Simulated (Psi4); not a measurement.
# OMP2/aug-cc-pVDZ (density fitting for correlation) run of [NO3]− (nitrate)

What is the vertical ionisation energy of [NO3]− (nitrate) at OMP2/aug-cc-pVDZ (density fitting for correlation)? The job is set up through an ASE script.

The calculation is run with Psi4 1.11.

2 further runs of the same task are left out: 1 that didn't finish, 1 set aside as unsound or not needed.

## Step 1: The molecule

[NO3]− has 4 atoms, charge -1, and is taken as a singlet. As SMILES, `O=[N+]([O-])[O-]`. The shape is that of a PBE0-D4/def2-TZVPD optimisation.

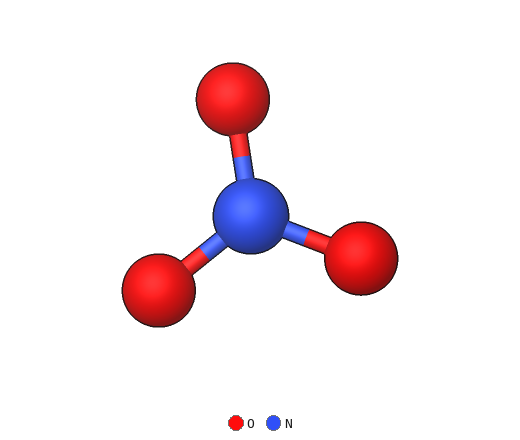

The structure, seen from a chosen angle (oxygen red, nitrogen blue).

## Step 2: The energy at OMP2/aug-cc-pVDZ (density fitting for correlation)

no3_ase.py reads:

```python
import numpy as np
from ase.calculators.psi4 import Psi4
from ase import Atoms

mol = Atoms(['O', 'N', 'O', 'O'], positions=[
    [0.296520, 0.524040, 1.091530],
    [0.000000, 0.000000, 0.000000],
    [0.470440, -1.113360, -0.305120],
    [-0.766950, 0.589330, -0.786420],
])
calc = Psi4(atoms=mol, method='omp2', basis='aug-cc-pVDZ', memory='2200MB', num_threads=1, charge=-1, multiplicity=1, label='calc')
calc.psi4.set_options({'puream': True, 'e_convergence': 1e-09, 'd_convergence': 1e-08, 'scf_type': 'pk', 'num_frozen_docc': 4})
mol.calc = calc

print(f'energy: {mol.get_potential_energy():.6f} eV')
```

Launch:

```console
$ python no3_ase.py
```

calc.dat:

```text
[...]
  Running in c1 symmetry.
[...]
  Nuclear repulsion =  118.372543486432107
[...]
  Multiplicity = 1
[...]
  Nalpha       = 16
  Nbeta        = 16
[...]
    Number of basis functions: 92
[...]
   @RHF iter   1:  -278.76071504051521   -6.20971e-01   8.36879e-03 DIIS/ADIIS
[...]
   @RHF iter  10:  -278.97574142406080   -4.96243e-11   9.33016e-09 DIIS
[...]
    Orbital Energies [Eh]
    ---------------------
    Doubly Occupied:
       1A    -20.365968     2A    -20.365968     3A    -20.365889
       4A    -15.667846     5A     -1.411883     6A     -1.152833
       7A     -1.152832     8A     -0.642114     9A     -0.518819
      10A     -0.516961    11A     -0.516961    12A     -0.295806
      13A     -0.295805    14A     -0.242400    15A     -0.242400
      16A     -0.225750
[...]
  @RHF Final Energy:  -278.97574142406080
   => Energetics <=
    Nuclear Repulsion Energy =            118.3725434864321073
    One-Electron Energy =                -626.7360998588794700
    Two-Electron Energy =                 229.3878149483865343
    Total Energy =                       -278.9757414240608568
[...]
 Multipole Moments:
 ------------------------------------------------------------------------------------
     Multipole            Electronic (a.u.)      Nuclear  (a.u.)        Total (a.u.)
 ------------------------------------------------------------------------------------
 L = 1.  Multiply by 2.5417464519 to convert [e a0] to [Debye]
 Dipole X            :         -0.0000037            0.0000000           -0.0000037
 Dipole Y            :         -0.0000010            0.0000000           -0.0000009
 Dipole Z            :          0.0000043           -0.0000000            0.0000043
 Magnitude           :                                                    0.0000057
[...]
	Warning: cc_lambda option is changed to TRUE
	For this residual convergence, default PCG convergence is:     1.00e-07
[...]
	DF-MP2 Total Energy (a.u.)         :  -279.75991520507586
[...]
	DF-MP2 Total Energy (a.u.)         :  -279.78362637289467
[...]
	DF-OMP2 Total Energy (a.u.)        :  -279.78362637296578
[...]
```

The script printed:

```text
energy: -7613.300261 eV
```

It took 13 s on 1 thread of Intel Xeon Platinum 8488C (Sapphire Rapids), shared host; peak memory 0.36 GiB.

## Step 3: Doublet neutral NO3

no3.xyz reads:

```xyz
4
NO3
O      0.296520     0.524040     1.091530
N      0.000000     0.000000     0.000000
O      0.470440    -1.113360    -0.305120
O     -0.766950     0.589330    -0.786420
```

run_ase.py reads:

```python
import numpy as np
from ase.calculators.psi4 import Psi4
from ase.io import read

mol = read('no3.xyz')
calc = Psi4(atoms=mol, method='omp2', basis='aug-cc-pVDZ', memory='2200MB', num_threads=1, charge=0, multiplicity=2, label='psi4-calc', reference='uhf')
calc.psi4.set_options({'puream': True, 'e_convergence': 1e-09, 'd_convergence': 1e-08, 'scf_type': 'pk', 'num_frozen_docc': 4, 'maxiter': 100})
mol.calc = calc

print(f'energy: {mol.get_potential_energy():.6f} eV')
```

Launch:

```console
$ python run_ase.py
```

psi4-calc.dat:

```text
[...]
  Running in c1 symmetry.
[...]
  Nuclear repulsion =  118.372543486432107
[...]
  Multiplicity = 2
[...]
  Nalpha       = 16
  Nbeta        = 15
[...]
    Number of basis functions: 92
[...]
   @UHF iter   1:  -278.62821648129301   -4.88472e-01   7.32295e-03 DIIS/ADIIS
[...]
   @UHF iter  16:  -278.80817582916114    1.25056e-12   5.68693e-09 DIIS
[...]
   @S^2 Observed:                7.988338305E-01
[...]
    Orbital Energies [Eh]
    ---------------------
    Alpha Occupied:
       1A    -20.737501     2A    -20.737500     3A    -20.737419
       4A    -15.992080     5A     -1.749884     6A     -1.507576
       7A     -1.507575     8A     -0.980117     9A     -0.858561
      10A     -0.858561    11A     -0.835897    12A     -0.664084
      13A     -0.664083    14A     -0.618538    15A     -0.585642
      16A     -0.585640
    Alpha Virtual:
      17A      0.039327    18A      0.079004    19A      0.112880
      20A      0.112880    21A      0.148031    22A      0.214030
      23A      0.214030    24A      0.217263    25A      0.226840
[...]
  @UHF Final Energy:  -278.80817582916114
   => Energetics <=
    Nuclear Repulsion Energy =            118.3725434864321073
    One-Electron Energy =                -616.5221314904272276
    Two-Electron Energy =                 219.3414121748339483
    Total Energy =                       -278.8081758291612005
  UHF NO Occupations:
  HONO-2 :   14  A 1.9891174
  HONO-1 :   15  A 1.9891171
[...]
 Multipole Moments:
 ------------------------------------------------------------------------------------
     Multipole            Electronic (a.u.)      Nuclear  (a.u.)        Total (a.u.)
 ------------------------------------------------------------------------------------
 L = 1.  Multiply by 2.5417464519 to convert [e a0] to [Debye]
 Dipole X            :         -0.0000013            0.0000000           -0.0000013
 Dipole Y            :         -0.0000038            0.0000000           -0.0000037
 Dipole Z            :          0.0000064           -0.0000000            0.0000063
 Magnitude           :                                                    0.0000075
[...]
	Warning: cc_lambda option is changed to TRUE
	For this residual convergence, default PCG convergence is:     1.00e-07
[...]
	DF-SCS-MP2 Total Energy (a.u.)     :  -279.58280228868585
	DF-SOS-MP2 Total Energy (a.u.)     :  -279.55866126479128
[...]
	DF-SCS-OMP2 Total Energy (a.u.)    :  -279.61812085925982
	DF-SOS-OMP2 Total Energy (a.u.)    :  -279.52607978717214
	DF-SCS(N)-OMP2 Total Energy (a.u.) :  -279.24281781883428
[...]
	DF-OMP2 Total Energy (a.u.)        :  -279.67399653186851
[...]
```

Standard output:

```text
energy: -7610.317081 eV
```

Wall time 35 s (1 thread of Intel Xeon Platinum 8488C (Sapphire Rapids), shared host); peak memory 0.36 GiB.

## Step 4: Results

Level: OMP2/aug-cc-pVDZ (density fitting for correlation), 4 core orbitals frozen.

```
                                                                       quantity          value
                                                   singlet [NO3]−: total energy  -279.78363 Eh
                            singlet [NO3]−: HOMO energy (Hartree–Fock orbitals)       -6.14 eV
                            singlet [NO3]−: LUMO energy (Hartree–Fock orbitals)        6.85 eV
          singlet [NO3]−: HOMO–LUMO gap (to an unbound level, set by the basis)       12.99 eV
                    singlet [NO3]−: correlation energy (4 core orbitals frozen)     -807.9 mEh
                                              doublet neutral NO3: total energy  -279.67400 Eh
doublet neutral NO3: HOMO energy (Hartree–Fock orbitals) (highest over α and β)      -12.83 eV
 doublet neutral NO3: LUMO energy (Hartree–Fock orbitals) (lowest over α and β)       -3.12 eV
               doublet neutral NO3: correlation energy (4 core orbitals frozen)     -865.8 mEh
                         doublet neutral NO3: ⟨S²⟩ of the reference determinant          0.799
                            vertical detachment energy (to the doublet neutral)       2.983 eV
```

What this shows: The vertical ionisation energy comes to 2.98 eV (69 kcal/mol).
